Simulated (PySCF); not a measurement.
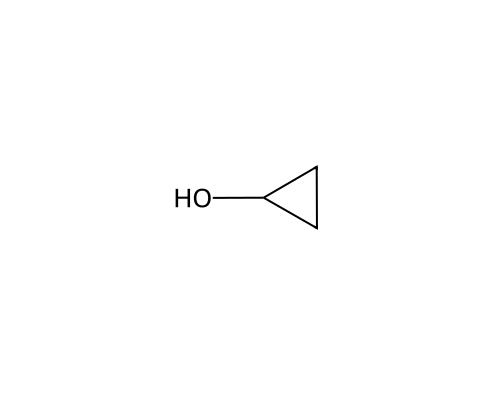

Simulated data, not a measurement (program: PySCF).

Skeletal drawing of a molecule.

Question: Give its SMILES.

Answer: OC1CC1

Question: Give the formula, hydrogens included.

Answer: C3H6O.

Question: An optimisation with PBE0-D3(BJ)/def2-SVP gave a structure of which point group?

Answer: C1.

Timing: the PBE0-D3(BJ)/def2-SVP geometry optimisation behind this (10 atoms in its input) took 21 s of wall time on one thread (processor not recorded).
